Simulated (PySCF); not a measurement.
**One shape, several levels: C3H7 (methylethyl)**

Aim: a comparison of 6 runs (UB3LYP/6-311+G**, UBHLYP/6-311+G**, UBLYP/6-311+G**, UPBE/6-311+G**, UPBE0/6-311+G**, UTPSS/6-311+G**) of C3H7 (methylethyl). 

The results are computed with PySCF 2.14.0.

### Step 1. The system as given

The species is C3H7 (10 atoms), meant as a doublet with charge 0. SMILES: `C[CH]C`. The coordinates come from a PBE0-D4/def2-TZVP relaxation.

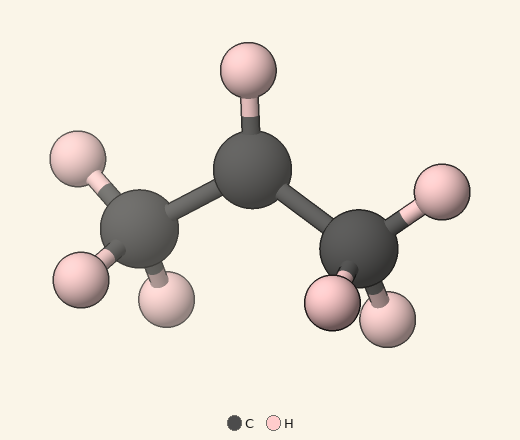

Viewed from a chosen angle; carbon dark grey, hydrogen pink.

### Step 2. The energy at UB3LYP/6-311+G(d,p) (run 1)

Contents of run.py:

```python
from pyscf import gto, dft

mol = gto.Mole()
mol.atom = '''
C     -1.267628     1.463971    -1.491183
C      0.797464    -0.283459    -0.774599
C      0.873998    -1.435247     1.774831
H     -3.122583     0.689183    -0.989650
H     -1.270463     1.877632    -3.512245
H     -1.121363     3.287368    -0.496053
H      2.459290    -0.399488    -1.967205
H     -0.965083    -2.231578     2.300931
H      2.284301    -2.934556     1.909379
H      1.332068    -0.034015     3.245794
'''
mol.max_memory = 1860
mol.unit = 'bohr'
mol.verbose = 3
mol.basis = '6-311+g**'
mol.charge = 0
mol.spin = 1
mol.build()

mf = dft.UKS(mol)
mf.xc = 'b3lyp'
mf.conv_tol = 1e-10
mf.grids.level = 5
mf.kernel()
if not mf.converged:
    mf = mf.newton().run(mf.mo_coeff, mf.mo_occ)

e_final = mf.e_tot
print('Final energy', e_final)
```

Run with:

```console
OMP_NUM_THREADS=1 python run.py
```

Output:

```text
WARN: HOMO -0.173529574509956 >= LUMO -0.173529574509963

converged SCF energy = -118.515310037438  <S^2> = 0.75402177  2S+1 = 2.0040177
Final energy -118.5153100374376
```

It took 46 s on 1 thread of Arm Neoverse V1, shared host; peak memory 0.58 GiB.

### Step 3. The energy at UBHLYP/6-311+G(d,p) (run 2)

Contents of calc.py:

```python
from pyscf import gto, dft

mol = gto.M(
    atom='''
C     -1.267628     1.463971    -1.491183
C      0.797464    -0.283459    -0.774599
C      0.873998    -1.435247     1.774831
H     -3.122583     0.689183    -0.989650
H     -1.270463     1.877632    -3.512245
H     -1.121363     3.287368    -0.496053
H      2.459290    -0.399488    -1.967205
H     -0.965083    -2.231578     2.300931
H      2.284301    -2.934556     1.909379
H      1.332068    -0.034015     3.245794
''',
    verbose=3,
    max_memory=1860,
    basis='6-311+g**',
    unit='bohr',
    spin=1,
)

mf = dft.UKS(mol, xc='bhandhlyp')
mf.grids.level = 5
mf.conv_tol = 1e-10
mf.kernel()
if not mf.converged:
    mf = mf.newton().run(mf.mo_coeff, mf.mo_occ)

etot = mf.e_tot
print('E(%s) = %.9f' % ('BHLYP', etot))
```

Run with:

```console
OMP_NUM_THREADS=1 python calc.py
```

Output:

```text
converged SCF energy = -118.429030724015  <S^2> = 0.75600174  2S+1 = 2.0059928
E(BHLYP) = -118.429030724
```

It took 45 s on 1 thread of Arm Neoverse V1, shared host; peak memory 0.57 GiB.

Runs 3 to 5 aren't shown in full; the table further down has their settings and results.

### Step 4. The energy at UTPSS/6-311+G(d,p) (run 6)

Contents of run.py:

```python
from pyscf import gto, dft

mol = gto.Mole()
mol.atom = [
    ('C', (-0.670800, 0.774700, -0.789100)),
    ('C', (0.422000, -0.150000, -0.409900)),
    ('C', (0.462500, -0.759500, 0.939200)),
    ('H', (-1.652400, 0.364700, -0.523700)),
    ('H', (-0.672300, 0.993600, -1.858600)),
    ('H', (-0.593400, 1.739600, -0.262500)),
    ('H', (1.301400, -0.211400, -1.041000)),
    ('H', (-0.510700, -1.180900, 1.217600)),
    ('H', (1.208800, -1.552900, 1.010400)),
    ('H', (0.704900, -0.018000, 1.717600)),
]
mol.basis = '6-311+g**'
mol.verbose = 3
mol.charge = 0
mol.max_memory = 1860
mol.spin = 1
mol.build()

calc0 = dft.UKS(mol, xc='tpss')
calc0.conv_tol = 1e-10
calc0.grids.level = 5
calc0.kernel()
if not calc0.converged:
    calc0 = calc0.newton().run(calc0.mo_coeff, calc0.mo_occ)

e_final = calc0.e_tot
print(f'total energy: {e_final:.8f} hartree')
```

Run with:

```console
OMP_NUM_THREADS=1 python run.py
```

Output:

```text
WARN: HOMO -0.187251821997009 >= LUMO -0.187251821997016

converged SCF energy = -118.531121844484  <S^2> = 0.75491889  2S+1 = 2.0049129
total energy: -118.53112184 hartree
```

Run time: 1.9 min. Hardware: 1 thread of Arm Neoverse V1, shared host; peak memory 0.63 GiB.

### Step 5. The series

```tsv
run	level	energy (Eh)	dipole moment (D)	HOMO energy (eV)	LUMO energy (eV)	wall time
1	UB3LYP/6-311+G**	-118.515310	0.24	-5.08	-1.28	46 s
2	UBHLYP/6-311+G**	-118.429031	0.22	-6.55	0.22	45 s
3	UBLYP/6-311+G**	-118.431271	0.26	-3.88	-2.08	43 s
4	UPBE/6-311+G**	-118.330311	0.27	-4.03	-2.06	40 s
5	UPBE0/6-311+G**	-118.355708	0.25	-5.36	-0.82	46 s
6	UTPSS/6-311+G**	-118.531122	0.24	-4.19	-1.75	1.9 min
```

### Step 6. What came out

| quantity | value |
| --- | --- |
| run 6: total energy | -118.53112 Eh |
| run 6: dipole moment | 0.24 D |
| run 6: HOMO energy (highest over α and β) | -4.19 eV |
| run 6: LUMO energy (lowest over α and β) | -1.75 eV |
| run 6: ⟨S²⟩ | 0.755 |

**Reading.** The dipole moment (its size) runs from 0.22 D (UBHLYP/6-311+G**) to 0.27 D (UPBE/6-311+G**). Totals of different functionals can't be ranked against each other. All runs together took 5.6 min, the longest 1.9 min.
